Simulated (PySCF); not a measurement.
**doublet H2Se+ at 6 levels**

Aim: a comparison of 6 runs (UB2PLYP/def2-TZVPPD, UB3LYP/def2-TZVPPD, UBHLYP/def2-TZVPPD, UBLYP/def2-TZVPPD, UCAM-B3LYP/def2-TZVPPD, UM06-L/def2-TZVPPD) of doublet H2Se+. Input form: a Python script.

The results are computed with PySCF 2.14.0.

4 further runs of the same task are left out: 4 set aside as unsound or not needed. Runs told in other sessions of the task aren't counted.

**1. The system as given**

The species is H2Se+ (3 atoms), meant as a doublet with charge +1. As SMILES of the parent species, `[SeH2]`. Geometry: a GFN2-xTB relaxation, a rough one for these elements and not checked as a minimum. That shape belongs to the parent species and isn't relaxed for this state.

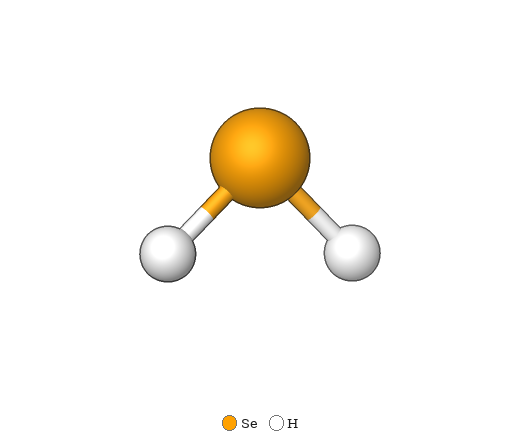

Viewed from a chosen angle; selenium orange, hydrogen white.

**2. The energy at UB2PLYP/def2-TZVPPD (run 1)**

File input.xyz:

```xyz
3
H2Se
Se     0.549910    -0.269430     0.274820
H      0.044450     1.070610     0.141020
H     -0.594360    -0.801190    -0.415830
```

File calc.py:

```python
from pyscf import gto, dft, mp

mol = gto.M(
    atom='input.xyz',
    basis='def2-tzvppd',
    verbose=3,
    spin=1,
    max_memory=1860,
    charge=1,
)

mf = dft.UKS(mol)
mf.xc = '0.53*HF + 0.47*B88, 0.73*LYP'
mf.grids.level = 5
mf.conv_tol = 1e-10
mf.kernel()
if not mf.converged:
    mf = mf.newton().run(mf.mo_coeff, mf.mo_occ)

pt = mp.MP2(mf, frozen=9).run()
e_final = mf.e_tot + 0.27 * pt.e_corr
print('PT2 part  %.8f' % (0.27 * pt.e_corr))
print(f'total energy: {e_final:.8f} hartree')
```

On the command line:

```console
$ OMP_NUM_THREADS=1 python calc.py
```

Log:

```text
WARN: HOMO -0.280320977391948 >= LUMO -0.280320977391947

converged SCF energy = -2401.92743467757  <S^2> = 0.7559585  2S+1 = 2.0059497
E(UMP2) = -2402.22632000903  E_corr = -0.298885331458509
E(SCS-UMP2) = -2402.21505991615  E_corr = -0.287625238584164
PT2 part  -0.08069904
total energy: -2402.00813372 hartree
```

It took 15 s on 1 thread of Arm Neoverse V1, shared host; peak memory 0.44 GiB.

**3. A single-point energy at UB3LYP/def2-TZVPPD (run 2)**

File input.py:

```python
from pyscf import gto, dft

molecule = gto.Mole()
molecule.atom = 'Se 0.549910 -0.269430 0.274820; H 0.044450 1.070610 0.141020; H -0.594360 -0.801190 -0.415830'
molecule.verbose = 4
molecule.max_memory = 1860
molecule.charge = 1
molecule.basis = 'def2-tzvppd'
molecule.spin = 1
molecule.build()

mf = dft.UKS(molecule, xc='b3lyp')
mf.grids.level = 5
mf.conv_tol = 1e-10
mf.kernel()
if not mf.converged:
    mf = mf.newton().run(mf.mo_coeff, mf.mo_occ)

e_tot = mf.e_tot
print('E(%s) = %.9f' % ('B3LYP', e_tot))
```

On the command line:

```console
$ OMP_NUM_THREADS=1 python input.py
```

Log:

```text
PySCF version 2.14.0

[INPUT] num. atoms = 3
[INPUT] num. electrons = 35
[INPUT] charge = 1
[INPUT] spin (= nelec alpha-beta = 2S) = 1
[INPUT] symmetry False subgroup None
[INPUT] Mole.unit = angstrom
[INPUT] Symbol           X                Y                Z      unit          X                Y                Z       unit  Magmom
[INPUT]  1 Se     0.549910000000  -0.269430000000   0.274820000000 AA    1.039179293160  -0.509148909742   0.519334533553 Bohr   0.0
[INPUT]  2 H      0.044450000000   1.070610000000   0.141020000000 AA    0.083998326237   2.023159686221   0.266489178086 Bohr   0.0
[INPUT]  3 H     -0.594360000000  -0.801190000000  -0.415830000000 AA   -1.123177619396  -1.514029673740  -0.785804814378 Bohr   0.0

nuclear repulsion = 25.2735687784135
number of shells = 33
number of NR pGTOs = 150
number of NR cGTOs = 91
basis = def2-tzvppd
ecp = {}

[... 75 lines left out ...]
converged SCF energy = -2402.42636152762  <S^2> = 0.75313364  2S+1 = 2.0031312
E(B3LYP) = -2402.426361528
```

It took 12 s on 1 thread of Arm Neoverse V1, shared host; peak memory 0.44 GiB.

Run 3 isn't shown in full; the table further down has it.

**4. A single-point energy at UBLYP/def2-TZVPPD (run 4)**

File job.py:

```python
from pyscf import gto, dft

mol = gto.Mole()
mol.atom = '''
Se     1.039179    -0.509149     0.519335
H      0.083998     2.023160     0.266489
H     -1.123178    -1.514030    -0.785805
'''
mol.spin = 1
mol.charge = 1
mol.max_memory = 1860
mol.basis = 'def2-tzvppd'
mol.verbose = 4
mol.unit = 'bohr'
mol.build()

calc0 = dft.UKS(mol)
calc0.xc = 'blyp'
calc0.grids.level = 5
calc0.conv_tol = 1e-10
calc0.kernel()
if not calc0.converged:
    calc0 = calc0.newton().run(calc0.mo_coeff, calc0.mo_occ)

e_final = calc0.e_tot
print('E = %.10f Eh' % e_final)
```

On the command line:

```console
$ OMP_NUM_THREADS=1 python job.py
```

Log:

```text
PySCF version 2.14.0

[INPUT] num. atoms = 3
[INPUT] num. electrons = 35
[INPUT] charge = 1
[INPUT] spin (= nelec alpha-beta = 2S) = 1
[INPUT] symmetry False subgroup None
[INPUT] Mole.unit = bohr
[INPUT] Symbol           X                Y                Z      unit          X                Y                Z       unit  Magmom
[INPUT]  1 Se     0.549909844867  -0.269430047763   0.274820246833 AA    1.039179000000  -0.509149000000   0.519335000000 Bohr   0.0
[INPUT]  2 H      0.044449827363   1.070610166045   0.141019905761 AA    0.083998000000   2.023160000000   0.266489000000 Bohr   0.0
[INPUT]  3 H     -0.594360201407  -0.801190172649  -0.415830098227 AA   -1.123178000000  -1.514030000000  -0.785805000000 Bohr   0.0

nuclear repulsion = 25.2735645149513
number of shells = 33
number of NR pGTOs = 150
number of NR cGTOs = 91
basis = def2-tzvppd
ecp = {}

[... 36 lines left out ...]
WARN: HOMO -0.25164831574078 >= LUMO -0.251648315740781
[... 42 lines left out ...]
converged SCF energy = -2402.42471722636  <S^2> = 0.75233186  2S+1 = 2.0023305
E = -2402.4247172264 Eh
```

Wall time 11 s (1 thread of Arm Neoverse V1, shared host); peak memory 0.44 GiB.

Run 5 isn't shown in full; the table further down has it.

**5. The energy at UM06-L/def2-TZVPPD (run 6)**

File run.py:

```python
from pyscf import gto, dft

system = gto.M(
    atom='''
Se     1.039179    -0.509149     0.519335
H      0.083998     2.023160     0.266489
H     -1.123178    -1.514030    -0.785805
''',
    unit='bohr',
    verbose=3,
    charge=1,
    basis='def2-tzvppd',
    max_memory=1860,
    spin=1,
)

mf = dft.UKS(system, xc='m06-l')
mf.grids.level = 5
mf.conv_tol = 1e-10
mf.kernel()
if not mf.converged:
    mf = mf.newton().run(mf.mo_coeff, mf.mo_occ)

e_final = mf.e_tot
print('E = %.10f Eh' % e_final)
```

On the command line:

```console
$ OMP_NUM_THREADS=1 python run.py
```

Log:

```text
WARN: HOMO -0.254616199419266 >= LUMO -0.254616199419269

converged SCF energy = -2402.32090230503  <S^2> = 0.75484665  2S+1 = 2.0048408
E = -2402.3209023050 Eh
```

Wall time 26 s (1 thread of Arm Neoverse V1, shared host); peak memory 0.48 GiB.

**6. All runs side by side**

```tsv
run	level	frozen core orbitals	energy (Eh)	HOMO energy (eV)	LUMO energy (eV)	⟨S²⟩	wall time
1	UB2PLYP/def2-TZVPPD	9	-2402.008134	-18.08	-10.89	0.756	15 s
2	UB3LYP/def2-TZVPPD	–	-2402.426362	-16.56	-12.93	0.753	12 s
3	UBHLYP/def2-TZVPPD	–	-2402.377947	-18.05	-11.37	0.755	13 s
4	UBLYP/def2-TZVPPD	–	-2402.424717	-15.30	-13.72	0.752	11 s
5	UCAM-B3LYP/def2-TZVPPD	–	-2402.509346	-18.22	-11.39	0.753	19 s
6	UM06-L/def2-TZVPPD	–	-2402.320902	-15.73	-13.39	0.755	26 s
```

**7. What came out**

```
                                 quantity           value
                      run 6: total energy  -2402.32090 Eh
run 6: HOMO energy (highest over α and β)       -15.73 eV
 run 6: LUMO energy (lowest over α and β)       -13.39 eV
                              run 6: ⟨S²⟩           0.755
```

What this shows: Totals of different functionals can't be ranked against each other. All runs together took 96 s, the longest 26 s.
